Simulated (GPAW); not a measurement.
## Alpha-Ga2S3 ferroelectric layer monolayer in an electric field

How does alpha-Ga2S3 ferroelectric layer monolayer screen a perpendicular field?

Calculated with GPAW 26.7.0; GPAW, PAW setups; layer in a repeated cell with vacuum, relaxation of atoms and in-plane cell, in the first sound run; inputs show where later runs differ.

## 1. Starting point

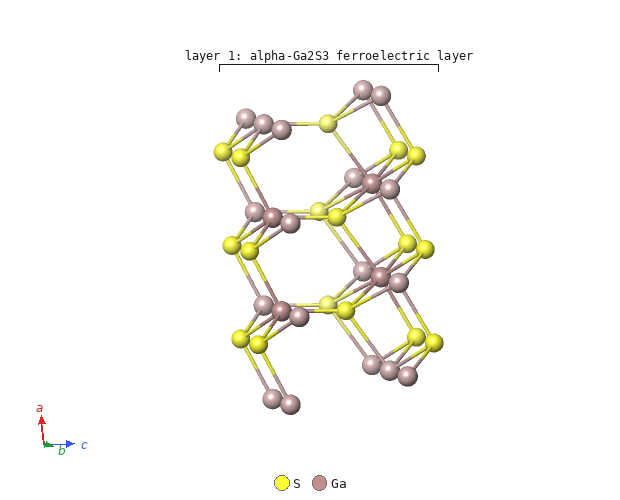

Start, viewed from the side, with the c axis across the page; sulfur yellow, gallium pink. 2×1×1 cells are drawn. Some periodic images of atoms are drawn too.

The cell holds 5 atoms: 3 S and 2 Ga. Its edges and angles: a = 3.650 Å, b = 3.650 Å, c = 20.204 Å, α = 90.0°, β = 90.0°, γ = 120.0°. Vacuum lies along c.

## 2. Relaxing the atoms

Forces are removed first; all later runs use this geometry.

Contents of run.py:

```python
import json
import numpy as np
from ase import Atoms
from ase.filters import FrechetCellFilter
from ase.optimize import BFGS
from gpaw import GPAW, PW

slab = Atoms(
    ['S', 'Ga', 'S', 'Ga', 'S'],
    positions=[
        [0.00000, 0.00000, 7.00000],
        [-0.00000, 2.10733, 8.12750],
        [-0.00000, 2.10733, 10.39750],
        [1.82500, 1.05366, 11.95429],
        [0.00000, 0.00000, 13.20429]],
    cell=[[3.65, 0.0, 0.0], [-1.825, 3.16099, 0.0], [0.0, 0.0, 20.2043]],
    pbc=[True, True, True])

slab.calc = GPAW(mode=PW(600), xc='PBE', kpts={'size': (9, 9, 1), 'gamma': True},
                 occupations={'name': 'fermi-dirac', 'width': 0.05}, nbands='200%',
                 convergence={'density': 1e-05}, maxiter=200,
                 symmetry={'tolerance': 1e-3}, txt='slab.txt')
result = {}
# The in-plane cell is free; stress needs a cell that repeats along all three vectors
path = []
opt = BFGS(FrechetCellFilter(slab, mask=[1, 1, 0, 0, 0, 1]), maxstep=0.2)
opt.attach(lambda: path.append((slab.get_potential_energy(), slab.positions.tolist(), slab.get_forces().tolist())))
result['relaxed'] = bool(opt.run(fmax=0.02, steps=45))
result['path'] = path
result['cell'] = slab.cell.tolist()
print('in-plane lattice', slab.cell.cellpar().round(4)[[0, 1, 5]])
energy = slab.get_potential_energy()
fermi = slab.calc.get_fermi_level()
v = slab.calc.get_electrostatic_potential().mean((0, 1)) - fermi
n = slab.calc.get_pseudo_density().mean((0, 1))
L = slab.cell[2, 2]
z = np.arange(len(v)) * L / len(v)
low, high = slab.positions[:, 2].min(), slab.positions[:, 2].max()
below, above = np.interp([low - 4.8, high + 4.8], z, v)
slopes = [np.interp(x, z, np.gradient(v, z)) for x in (low - 4.8, high + 4.8)]
eps = np.array([[slab.calc.get_eigenvalues(k, s) for k in range(len(slab.calc.get_ibz_k_points()))]
                for s in range(slab.calc.get_number_of_spins())]) - fermi
top, bottom = eps[eps < 0].max(), eps[eps > 0].min()
dipole = slab.get_dipole_moment()[2]
print(f'energy {energy:.4f} eV, Fermi level {fermi:.4f} eV, dipole {dipole:.5f} e A')
print(f'potential 4.8 A off the faces, from the Fermi level: lower {below:.4f} eV, upper {above:.4f} eV')
print(f'slope of the potential there: lower {slopes[0]:.5f}, upper {slopes[1]:.5f} eV/A')
print(f'nearest levels on the mesh: {top:.4f} and {bottom:.4f} eV')
print('magnetic moment', round(slab.get_magnetic_moment(), 3))
result.update(energy=energy, fermi=fermi, dipole=dipole, below=below, above=above, slopes=slopes, edges=[top, bottom],
              z=z.tolist(), v=v.tolist(), n=n.tolist(), positions=slab.positions.tolist(),
              forces=slab.get_forces(apply_constraint=False).tolist(), moments=slab.get_magnetic_moments().tolist())
json.dump(result, open('result.json', 'w'))
```

Launch:

```sh
$ OMP_NUM_THREADS=1 OPENBLAS_NUM_THREADS=1 python run.py
```

Output:

```text
Step          Energy          fmax
BFGS:    0      -21.048632        0.887251
BFGS:    1      -21.067332        0.718992
BFGS:    2      -21.097750        0.286662
BFGS:    3      -21.100322        0.280227
BFGS:    4      -21.112863        0.251181
BFGS:    5      -21.114676        0.186655
BFGS:    6      -21.116921        0.066932
BFGS:    7      -21.117085        0.063106
BFGS:    8      -21.118258        0.040212
BFGS:    9      -21.118336        0.020461
BFGS:   10      -21.118349        0.009851
in-plane lattice [  3.6544   3.6544 120.    ]
energy -21.1183 eV, Fermi level -0.6933 eV, dipole -0.14985 e A
potential 4.8 A off the faces, from the Fermi level: lower 5.0243 eV, upper 5.5587 eV
slope of the potential there: lower -0.11578, upper -0.11584 eV/A
nearest levels on the mesh: -0.8808 and 0.7598 eV
magnetic moment 0.0
```

It took 5 min on 1 thread of AMD EPYC 7B13 (Zen 3), shared host; peak memory 0.41 GiB.

Numbers from this step:

```
dipole along the normal                    : -0.1499 e·Å
levels nearest the Fermi level on the mesh : -0.8808, 0.7598 eV from the Fermi level
```

The electrostatic potential energy of an electron (without an applied field's), less the Fermi level, planar mean oscillates, so the rows of the table below give means over windows of 1.68 Å about each position, cut where the curve ends. Its maxima inside the range that stand out by 2 % of the span (Å: eV): 7.7: -9.51, 9.4: 1.89, 11.1: -2.46, 12.5: -6.86, 15.3: 5.81. Its minima: 7.2: -15.7, 8.1: -11.2, 10.4: -12.8, 12.0: -9.94, 13.0: -13.9.

The electrostatic potential energy of an electron (without an applied field's), less the Fermi level, planar mean by z; means over each step:

```tsv
z (Å)	electrostatic potential energy of an electron (without an applied field's), less the Fermi level, planar mean (eV)
0.84	5.19
2.52	5.00
4.20	4.79
5.88	2.31
7.56	-11.4
9.24	-1.43
10.92	-6.88
12.60	-9.60
14.28	3.48
15.96	5.77
17.64	5.59
19.32	5.40
```

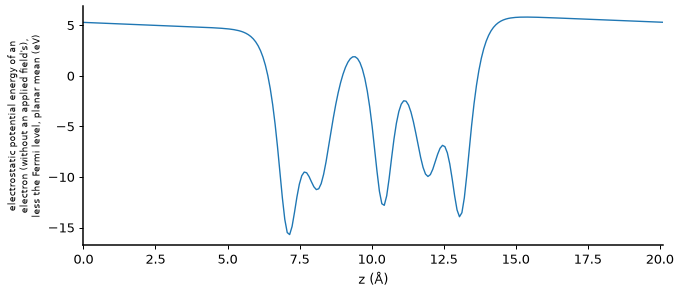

Electrostatic potential energy of an electron (without an applied field's), less the Fermi level, planar mean against z.

The pseudo valence density, planar mean oscillates, so the rows of the table below give means over windows of 1.85 Å about each position, cut where the curve ends. Its maxima inside the range that stand out by 2 % of the span (Å: e/Å³): 7.4: 0.438, 8.8: 0.152, 10.1: 0.329, 10.8: 0.373, 12.6: 0.426, 13.3: 0.329. Its minima: 8.3: 0.0537, 9.1: 0.124, 10.4: 0.317, 12.0: 0.0606, 13.1: 0.318.

Table of pseudo valence density, planar mean by z; means over each step:

```tsv
z (Å)	pseudo valence density, planar mean (e/Å³)
2.78	9.5e-6
4.63	0.00310
6.48	0.215
8.33	0.192
10.18	0.283
12.03	0.249
13.88	0.177
15.73	0.00193
17.58	6.9e-6
```

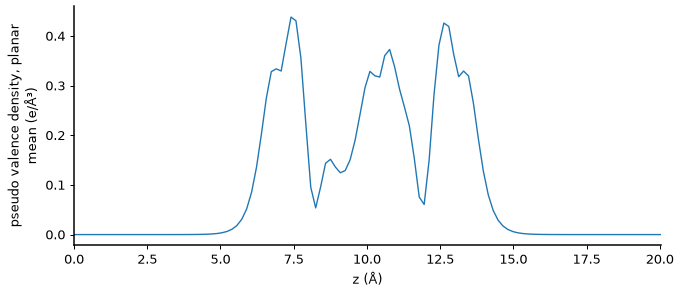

Pseudo valence density, planar mean, plotted against z.

The relaxation lowered the energy of the cell by 0.0697 eV (energies extrapolated to zero smearing; the optimiser's log prints free energies). The largest force left on a free atom is 0.0099 eV/Å.

## 3. The slab's potential

The work function is the vacuum plateau of the electrostatic potential less the Fermi level; a dipole layer lets the two faces have plateaus of their own.

This step: GPAW, PAW setups; slab in vacuum (GPAW 26.7.0).

The cell differs from the one that the last finished run ended in (c 20.204 → 19.990 Å).

Edit run.py of step 2 so:

```diff
@@ -3,4 +3,2 @@
 from ase import Atoms
-from ase.filters import FrechetCellFilter
-from ase.optimize import BFGS
 from gpaw import GPAW, PW
@@ -10,23 +8,16 @@
     positions=[
-        [0.00000, 0.00000, 7.00000],
-        [-0.00000, 2.10733, 8.12750],
-        [-0.00000, 2.10733, 10.39750],
-        [1.82500, 1.05366, 11.95429],
-        [0.00000, 0.00000, 13.20429]],
-    cell=[[3.65, 0.0, 0.0], [-1.825, 3.16099, 0.0], [0.0, 0.0, 20.2043]],
-    pbc=[True, True, True])
+        [0.00000, -0.00000, 7.00000],
+        [-0.00000, 2.10989, 8.06498],
+        [-0.00000, 2.10989, 10.30453],
+        [1.82722, 1.05494, 11.83906],
+        [-0.00000, 0.00000, 12.98972]],
+    cell=[[3.65444, -0.0, 0.0], [-1.82722, 3.16484, 0.0], [0.0, 0.0, 19.9897]],
+    pbc=[True, True, False])
 
-slab.calc = GPAW(mode=PW(600), xc='PBE', kpts={'size': (9, 9, 1), 'gamma': True},
+slab.calc = GPAW(mode=PW(400), xc='PBE', kpts={'size': (9, 9, 1), 'gamma': True},
                  occupations={'name': 'fermi-dirac', 'width': 0.05}, nbands='200%',
                  convergence={'density': 1e-05}, maxiter=200,
+                 poissonsolver={'dipolelayer': 'xy'},
                  symmetry={'tolerance': 1e-3}, txt='slab.txt')
 result = {}
-# The in-plane cell is free; stress needs a cell that repeats along all three vectors
-path = []
-opt = BFGS(FrechetCellFilter(slab, mask=[1, 1, 0, 0, 0, 1]), maxstep=0.2)
-opt.attach(lambda: path.append((slab.get_potential_energy(), slab.positions.tolist(), slab.get_forces().tolist())))
-result['relaxed'] = bool(opt.run(fmax=0.02, steps=45))
-result['path'] = path
-result['cell'] = slab.cell.tolist()
-print('in-plane lattice', slab.cell.cellpar().round(4)[[0, 1, 5]])
 energy = slab.get_potential_energy()
```

Output:

```text
energy -21.0796 eV, Fermi level -0.6464 eV, dipole -0.09425 e A
potential 4.8 A off the faces, from the Fermi level: lower 4.5581 eV, upper 6.0290 eV
slope of the potential there: lower -0.00003, upper -0.00007 eV/A
nearest levels on the mesh: -0.8633 and 0.7419 eV
magnetic moment 0.0
```

Wall time 21 s (1 thread); peak memory 0.2 GiB.

This step gave:

| Item | Value |
| --- | --- |
| dipole along the normal | -0.09425 e·Å |
| levels nearest the Fermi level on the mesh | -0.8633, 0.7419 eV from the Fermi level |
| upper work function | 6.029 eV |
| lower work function | 4.558 eV |
| upper ionisation energy | 6.892 eV |

The electrostatic potential energy of an electron (without an applied field's), less the Fermi level, planar mean oscillates, so the rows of the table below give means over windows of 1.67 Å about each position, cut where the curve ends. Its maxima inside the range that stand out by 2 % of the span (Å: eV): 7.6: -9.52, 9.3: 1.91, 11.0: -2.43, 12.4: -6.83, 18.0: 6.03. Its minima: 7.1: -15.6, 8.0: -11.3, 10.3: -12.9, 11.9: -9.92, 13.0: -13.7.

Table of electrostatic potential energy of an electron (without an applied field's), less the Fermi level, planar mean by z; means over each step:

```tsv
z (Å)	electrostatic potential energy of an electron (without an applied field's), less the Fermi level, planar mean (eV)
0.83	4.64
2.50	4.56
4.17	4.54
5.84	1.80
7.51	-11.5
9.18	-1.37
10.86	-6.89
12.52	-9.53
14.20	3.66
15.86	6.01
17.54	6.03
19.20	5.98
```

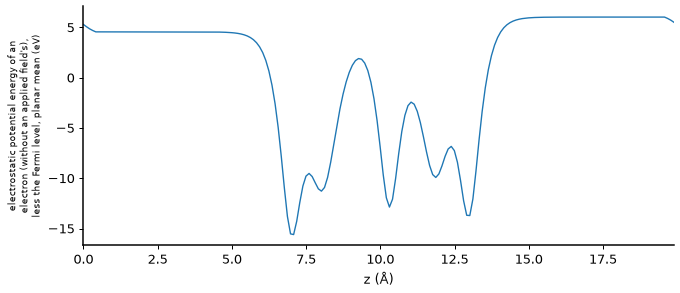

Electrostatic potential energy of an electron (without an applied field's), less the Fermi level, planar mean, plotted against z.

The pseudo valence density, planar mean oscillates, so the rows of the table below give means over windows of 2 Å about each position, cut where the curve ends. Its maxima inside the range that stand out by 2 % of the span (Å: e/Å³): 7.3: 0.434, 8.5: 0.150, 10.0: 0.328, 10.6: 0.375, 12.5: 0.421. Its minima: 8.1: 0.0533, 9.0: 0.126, 10.2: 0.316, 11.9: 0.0637.

Table of pseudo valence density, planar mean by z; means over each step:

```tsv
z (Å)	pseudo valence density, planar mean (e/Å³)
2	1.7e-6
4	7.2e-4
6	0.144
8	0.226
10	0.271
12	0.257
14	0.139
16	6.9e-4
18	1.5e-6
```

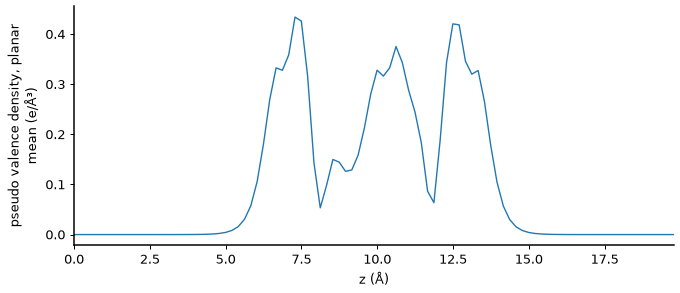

Pseudo valence density, planar mean against z.

The layer is gapped, so the Fermi level lies somewhere inside the gap, set by smearing and numerics, and these work functions are no property of the material; the band edges below the vacuum level are. The potential is flat to 7.1e-5 eV/Å where it is read, so the vacuum is wide enough.

## 4. In a field

A uniform field along the normal polarises the slab; the atoms stay fixed, so this is the electronic response alone.

Edit run.py of step 3 so:

```diff
@@ -4,2 +4,3 @@
 from gpaw import GPAW, PW
+from gpaw.external import ConstantElectricField
 
@@ -20,2 +21,3 @@
                  poissonsolver={'dipolelayer': 'xy'},
+                 external=ConstantElectricField(-0.2, [0, 0, 1]),
                  symmetry={'tolerance': 1e-3}, txt='slab.txt')
```

Output:

```text
energy -21.1080 eV, Fermi level -0.6430 eV, dipole -0.19002 e A
potential 4.8 A off the faces, from the Fermi level: lower 3.8050 eV, upper 6.7793 eV
slope of the potential there: lower -0.00006, upper -0.00010 eV/A
nearest levels on the mesh: -0.8952 and 0.7752 eV
magnetic moment 0.0
```

Run time: 50 s. Hardware: 1 thread; peak memory 0.29 GiB.

This step gave:

- dipole along the normal: -0.1900 e·Å
- levels nearest the Fermi level on the mesh: -0.8952, 0.7752 eV from the Fermi level
- potential below the slab, the applied field's own ramp left out: 3.805 eV from the Fermi level
- potential above the slab, the applied field's own ramp left out: 6.779 eV from the Fermi level

The electrostatic potential energy of an electron (without an applied field's), less the Fermi level, planar mean oscillates, so the rows of the table below give means over windows of 2 Å about each position, cut where the curve ends. Its maxima inside the range that stand out by 2 % of the span (Å: eV): 7.6: -9.95, 9.3: 1.75, 11.0: -2.24, 12.4: -6.40, 18.0: 6.78. Its minima: 7.1: -16.1, 8.0: -11.6, 10.3: -12.8, 11.9: -9.59, 13.0: -13.2.

Table of electrostatic potential energy of an electron (without an applied field's), less the Fermi level, planar mean by z; means over each step:

```tsv
z (Å)	electrostatic potential energy of an electron (without an applied field's), less the Fermi level, planar mean (eV)
0	4.08
2	3.81
4	3.79
6	-1.16
8	-8.91
10	-4.24
12	-7.50
14	1.84
16	6.76
18	6.78
```

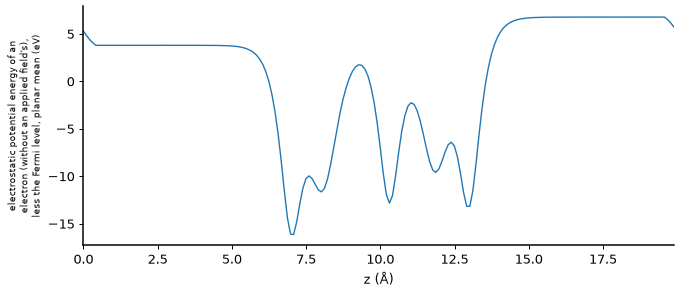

Electrostatic potential energy of an electron (without an applied field's), less the Fermi level, planar mean against z.

The dipole is now -0.190 e Å, against -0.094 in the run without a field.

## 5. In a field

Edit run.py of step 4 so:

```diff
@@ -21,3 +21,3 @@
                  poissonsolver={'dipolelayer': 'xy'},
-                 external=ConstantElectricField(-0.2, [0, 0, 1]),
+                 external=ConstantElectricField(-0.1, [0, 0, 1]),
                  symmetry={'tolerance': 1e-3}, txt='slab.txt')
```

Output:

```text
energy -21.0914 eV, Fermi level -0.6441 eV, dipole -0.14201 e A
potential 4.8 A off the faces, from the Fermi level: lower 4.1807 eV, upper 6.4035 eV
slope of the potential there: lower -0.00004, upper -0.00009 eV/A
nearest levels on the mesh: -0.8796 and 0.7585 eV
magnetic moment 0.0
```

The job ended after 50 s (1 thread; peak memory 0.29 GiB).

Numbers from this step:

```yaml
dipole_along_the_normal: -0.1420 e·Å
levels_nearest_the_fermi_level_on_the_mesh: -0.8796, 0.7585 eV from the Fermi level
potential_below_the_slab_the_applied_field_s_own_ramp_left_out: 4.181 eV from the Fermi level
potential_above_the_slab_the_applied_field_s_own_ramp_left_out: 6.403 eV from the Fermi level
```

The electrostatic potential energy of an electron (without an applied field's), less the Fermi level, planar mean oscillates, so the rows of the table below give means over windows of 2 Å about each position, cut where the curve ends. Its maxima inside the range that stand out by 2 % of the span (Å: eV): 7.6: -9.73, 9.3: 1.83, 11.0: -2.33, 12.4: -6.61, 18.0: 6.40. Its minima: 7.1: -15.9, 8.0: -11.5, 10.3: -12.8, 11.9: -9.75, 13.0: -13.4.

Table of electrostatic potential energy of an electron (without an applied field's), less the Fermi level, planar mean by z; means over each step:

```tsv
z (Å)	electrostatic potential energy of an electron (without an applied field's), less the Fermi level, planar mean (eV)
0	4.39
2	4.18
4	4.17
6	-0.823
8	-8.73
10	-4.24
12	-7.68
14	1.50
16	6.39
18	6.40
```

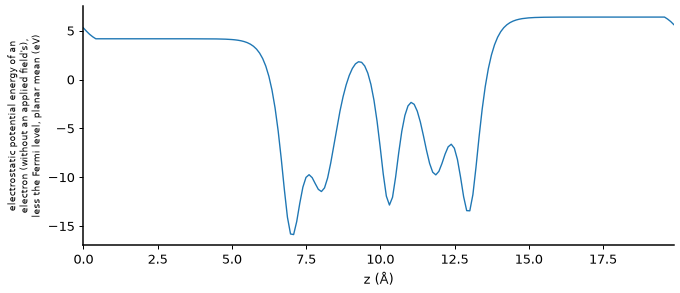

Electrostatic potential energy of an electron (without an applied field's), less the Fermi level, planar mean, plotted against z.

The dipole is now -0.142 e Å, against -0.094 in the run without a field.

## 6. Field on

Edit run.py of step 5 so:

```diff
@@ -21,3 +21,3 @@
                  poissonsolver={'dipolelayer': 'xy'},
-                 external=ConstantElectricField(-0.1, [0, 0, 1]),
+                 external=ConstantElectricField(-0.05, [0, 0, 1]),
                  symmetry={'tolerance': 1e-3}, txt='slab.txt')
```

Output:

```text
energy -21.0849 eV, Fermi level -0.6450 eV, dipole -0.11800 e A
potential 4.8 A off the faces, from the Fermi level: lower 4.3691 eV, upper 6.2160 eV
slope of the potential there: lower -0.00004, upper -0.00008 eV/A
nearest levels on the mesh: -0.8716 and 0.7501 eV
magnetic moment 0.0
```

Run time: 49 s. Hardware: 1 thread; peak memory 0.29 GiB.

## 7. In a field

Edit run.py of step 6 so:

```diff
@@ -21,3 +21,3 @@
                  poissonsolver={'dipolelayer': 'xy'},
-                 external=ConstantElectricField(-0.05, [0, 0, 1]),
+                 external=ConstantElectricField(0.05, [0, 0, 1]),
                  symmetry={'tolerance': 1e-3}, txt='slab.txt')
```

Output:

```text
energy -21.0755 eV, Fermi level -0.6482 eV, dipole -0.06995 e A
potential 4.8 A off the faces, from the Fermi level: lower 4.7478 eV, upper 5.8426 eV
slope of the potential there: lower -0.00002, upper -0.00006 eV/A
nearest levels on the mesh: -0.8547 and 0.7337 eV
magnetic moment 0.0
```

It took 50 s on 1 thread; peak memory 0.29 GiB.

## 8. Field on

Edit run.py of step 7 so:

```diff
@@ -21,3 +21,3 @@
                  poissonsolver={'dipolelayer': 'xy'},
-                 external=ConstantElectricField(0.05, [0, 0, 1]),
+                 external=ConstantElectricField(0.1, [0, 0, 1]),
                  symmetry={'tolerance': 1e-3}, txt='slab.txt')
```

Output:

```text
energy -21.0727 eV, Fermi level -0.6497 eV, dipole -0.04591 e A
potential 4.8 A off the faces, from the Fermi level: lower 4.9373 eV, upper 5.6559 eV
slope of the potential there: lower -0.00002, upper -0.00005 eV/A
nearest levels on the mesh: -0.8465 and 0.7251 eV
magnetic moment 0.0
```

Run time: 50 s. Hardware: 1 thread; peak memory 0.29 GiB.

The electrostatic potential energy of an electron (without an applied field's), less the Fermi level, planar mean oscillates, so the rows of the table below give means over windows of 1.67 Å about each position, cut where the curve ends. Its maxima inside the range that stand out by 2 % of the span (Å: eV): 7.6: -9.30, 9.3: 1.98, 11.0: -2.52, 12.4: -7.04. Its minima: 7.1: -15.3, 8.0: -11.1, 10.3: -12.9, 11.9: -10.1, 13.0: -14.0.

Electrostatic potential energy of an electron (without an applied field's), less the Fermi level, planar mean against z; means over each step:

```tsv
z (Å)	electrostatic potential energy of an electron (without an applied field's), less the Fermi level, planar mean (eV)
0.83	4.98
2.50	4.94
4.17	4.92
5.84	2.15
7.51	-11.3
9.18	-1.29
10.86	-6.96
12.52	-9.75
14.20	3.31
15.86	5.64
17.54	5.66
19.20	5.63
```

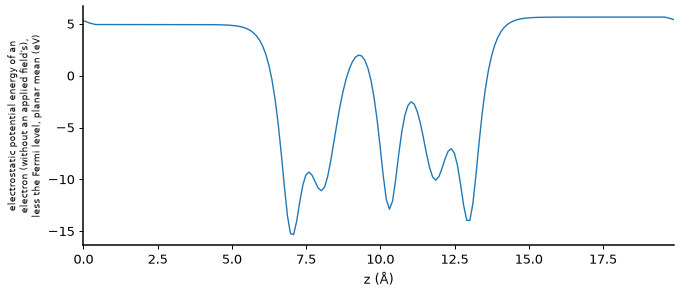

Electrostatic potential energy of an electron (without an applied field's), less the Fermi level, planar mean against z.

The dipole is now -0.0459 e Å, against -0.094 in the run without a field.

## 9. Field on

Edit run.py of step 8 so:

```diff
@@ -21,3 +21,3 @@
                  poissonsolver={'dipolelayer': 'xy'},
-                 external=ConstantElectricField(0.1, [0, 0, 1]),
+                 external=ConstantElectricField(0.2, [0, 0, 1]),
                  symmetry={'tolerance': 1e-3}, txt='slab.txt')
```

Output:

```text
energy -21.0705 eV, Fermi level -0.6540 eV, dipole 0.00222 e A
potential 4.8 A off the faces, from the Fermi level: lower 5.3186 eV, upper 5.2839 eV
slope of the potential there: lower -0.00001, upper -0.00003 eV/A
nearest levels on the mesh: -0.8292 and 0.7083 eV
magnetic moment 0.0
```

Elapsed: 50 s, on 1 thread; peak memory 0.29 GiB.

The dipole is now 0.00222 e Å, against -0.094 in the run without a field.

(Part 1 of 2 ends here.)

[Logs are printed without paths, hosts, clocks, repeated set-up lines and the standing remarks that a program may print on its own settings, such as how far it seeks lower states.]

[Hosts, paths, dates, database ids (printed as entryN), source tags and the programs' standing remarks are cut or masked in the printed files.]
